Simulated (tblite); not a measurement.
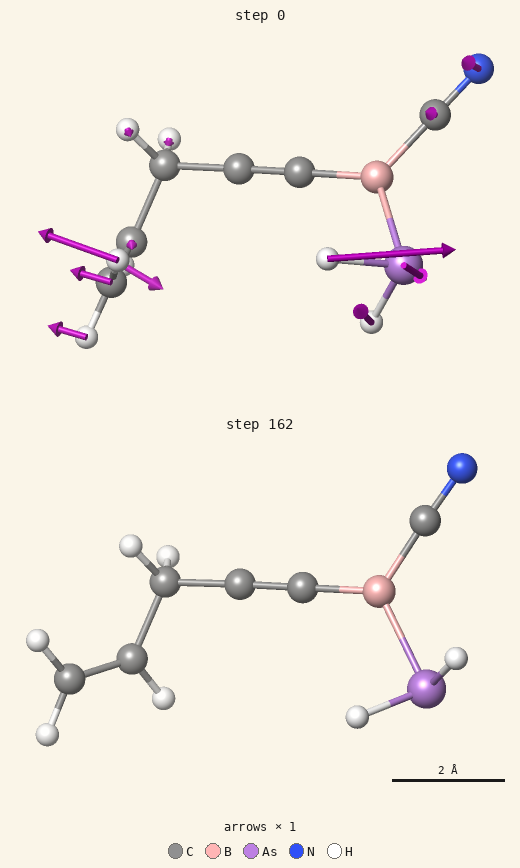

The structure of C$_{6}$H$_{7}$AsBN before (top) and after (bottom) a relaxation, at one scale. The purple arrows give the displacements, at their true length.

The picture is a ball-and-stick view, seen at a tilt.

Computed with GFN2-xTB geometry optimisation, gas phase in tblite 0.8.0. 

### Summarise the run.

The atom that moves furthest after the best rigid fit is an H atom (2.32 Å). Largest moves by element: H 2.32 Å, As 0.90 Å, C 0.86 Å, N 0.64 Å, B 0.15 Å. Among the contacts that change: As–H 1.579 → 1.502 Å, As–H 1.560 → 1.503 Å, B–C 1.529 → 1.488 Å, C–C 1.349 → 1.319 Å. Bond angles that change, for instance: C–C–H 120.3° → 115.2°, C–C–C 120.6° → 123.9°, H–C–H 119.1° → 116.2°. Among other motions, groups turn about As–B by about 90°, C–C by about 55°. Over 162 geometry steps the energy falls by 7.72 kcal/mol. The run took 2 s on 1 thread of Arm Neoverse N1, with other jobs on the host.
